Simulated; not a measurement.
A series of calculations on B2H3OF

**1. Relaxation**

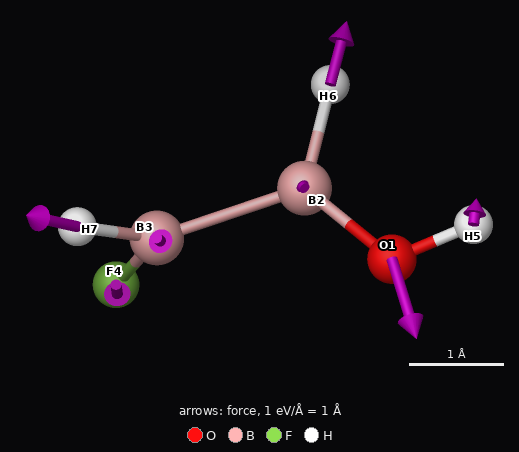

Starting geometry of B2H3OF with the computed forces as purple arrows. Style: ball-and-stick. Shown at a tilt.

The run was meant to prepare an end point of a later path (torsion) calculation, from a guessed geometry; whether the relaxed structure still is that end point isn't judged here.

All numbers below come from RKS PBE0-D4/def2-SVP.

Input
```yaml
crystal:
  periodic: [false, false, false]
  atoms:
    - { symbol: O, position_ang: [-0.183, 0.95216, -1.21926] }
    - { symbol: B, position_ang: [0.11646, 0.50684, 0.0033] }
    - { symbol: B, position_ang: [-0.08575, -1.10932, 0.44395] }
    - { symbol: F, position_ang: [-1.1509, -1.53925, 1.09831] }
    - { symbol: H, position_ang: [-0.01678, 1.8757, -1.41951] }
    - { symbol: H, position_ang: [0.58561, 1.26297, 0.79774] }
    - { symbol: H, position_ang: [0.73436, -1.9491, 0.29548] }
basis:
  gaussian: { orbitals: def2-SVP }
hamiltonian:
  xc: pbe0
  dispersion: d4
relax:
  f_tol: 0.015
  max_steps: 40
```

Launched with:
```bash
dft run input.yaml --threads 1 --pin off --max-ram 2048MiB --backend cpu --events-out ev --progress --plain --runs-dir out
```

What follows when this structure is relaxed?

Answer. It isn't relaxed: the largest force vector, on O1, is 0.99 eV/Å. The final displacements follow the starting forces only in part (cosine between the two patterns 0.63). Over 7 geometry steps the energy falls by 1.36 kcal/mol. The largest force component goes from 0.9 to 0.008 eV/Å. H6 moves most after the best rigid fit: 0.069 Å. Largest moves by element: H 0.069 Å, F 0.040 Å, O 0.033 Å, B 0.020 Å. Among the contacts that change: B3–H7 1.183 → 1.219 Å, B2–H6 1.193 → 1.222 Å, B2–B3 1.687 → 1.713 Å, O1–B2 1.335 → 1.353 Å. Bond angles that change, for instance: B2–O1–H5 118.2° → 113.2°, B3–B2–H6 118.7° → 121.2°, O1–B2–B3 122.1° → 119.9°. Cost: 19 s on 1 thread of Intel(R) Xeon(R) Platinum 8259CL CPU @ 2.50GHz (Skylake/Cascade Lake), with other jobs on the host, peak memory 0.17 GiB.

**2. Relaxation**

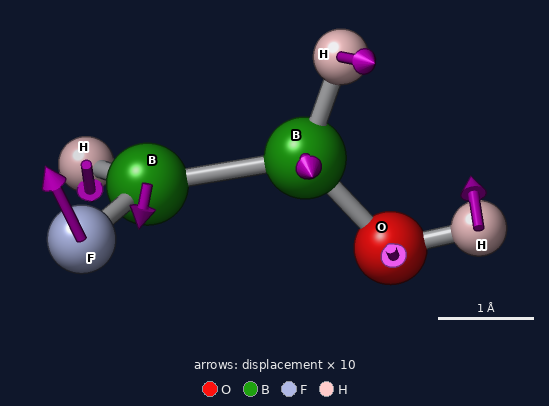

This is a relaxation of B₂H₃OF. The starting structure is drawn; purple arrows show the displacements, magnified 10 times. The two geometries are superimposed by the best rigid fit.

Style: ball-and-stick. Shown face on.

The run was meant to prepare an end point of a later path (torsion) calculation, from a guessed geometry; whether the relaxed structure still is that end point isn't judged here.

All numbers below come from an electronic-structure code, RKS PBE0-D4/def2-SVP. Set-up: no spin polarisation; force threshold 0.015 eV/Å; at most 40 steps.

Q: What happened in the run?

A: The atom that moves furthest after the best rigid fit is the F atom (0.097 Å). By element the largest moves are F 0.097 Å, H 0.076 Å, B 0.051 Å, O 0.045 Å. Near-neighbour distances that change, for instance: B–H 1.183 → 1.219 Å, B–B 1.687 → 1.713 Å, B–O 1.335 → 1.352 Å, B–F 1.322 → 1.329 Å. Among the angles between lasting bonds that change: B–O–H 118.2° → 113.2°, B–B–H 118.7° → 121.0°, O–B–B 122.1° → 120.0°. Over 7 accepted moves (8 points after the start) the energy falls by 8.16 kJ/mol. Largest force component: 0.88 eV/Å at the start, 0.011 eV/Å at the end. The line search rejected the trial step at point 1 of the run, counted from 0.

**3. Path**

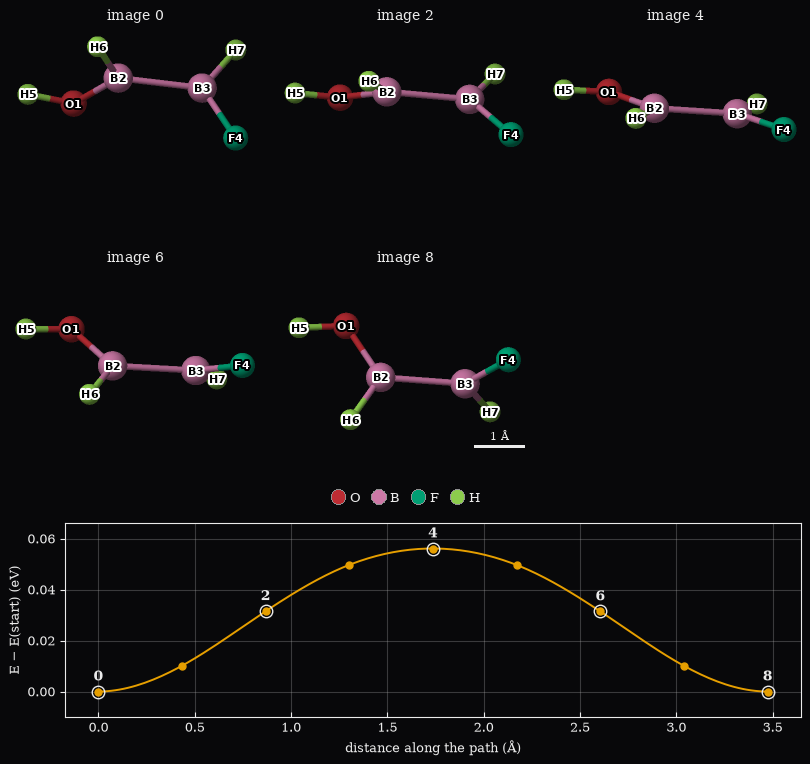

NEB run on B₂H₃OF. Images are numbered from 0 (start) to 8 (end). A ball-and-stick model, seen from a free direction.

Computed with an electronic-structure code, RKS PBE0-D4/def2-SVP.

Input
```yaml
crystal:
  periodic: [false, false, false]
  atoms:
    - { symbol: O, position_ang: [-0.196858, 0.926738, -1.234607] }
    - { symbol: B, position_ang: [0.12811, 0.519403, 0.013514] }
    - { symbol: B, position_ang: [-0.08207, -1.122107, 0.457163] }
    - { symbol: F, position_ang: [-1.184256, -1.527971, 1.079128] }
    - { symbol: H, position_ang: [-0.02213, 1.86175, -1.386299] }
    - { symbol: H, position_ang: [0.600751, 1.330495, 0.795536] }
    - { symbol: H, position_ang: [0.756453, -1.988307, 0.275575] }
basis:
  gaussian: { orbitals: def2-SVP }
hamiltonian:
  xc: pbe0
  dispersion: d4
neb:
  order_check: false
  images: 7
  f_tol: 0.05
  max_iterations: 60
  initial_path: idpp
  final_atoms:
    - { symbol: O, position_ang: [0.07489836, 0.88211385, -1.28154082] }
    - { symbol: B, position_ang: [0.05568701, 0.5312612, 0.02436092] }
    - { symbol: B, position_ang: [-0.13593836, -1.11310731, 0.46623639] }
    - { symbol: F, position_ang: [0.91725301, -1.88244253, 0.72183745] }
    - { symbol: H, position_ang: [0.1657014, 1.83131536, -1.41772254] }
    - { symbol: H, position_ang: [0.14063091, 1.4059303, 0.87330278] }
    - { symbol: H, position_ang: [-1.21823234, -1.65506987, 0.61353581] }
```

Run as
```bash
dft run input.yaml --threads 1 --pin off --max-ram 2048MiB --backend cpu --events-out ev --progress --plain --runs-dir out
```

Question: What happens along the path, and what is the barrier?

Answer: The barrier is about 0.056 eV in both directions, with image 4 at the top; the ends have the same energy. The motion is a rotation about the B2–B3 bond by about 175°. No bond forms or breaks between the ends. Bond angles that change up to the highest image, for instance: O1–B2–B3 119.9° → 117.3°, B3–B2–H6 121.2° → 123.4°. The band is converged.

Cost: 83 s on 1 thread of Intel(R) Xeon(R) Platinum 8259CL CPU @ 2.50GHz (Skylake/Cascade Lake), on a shared host, peak memory 0.16 GiB.
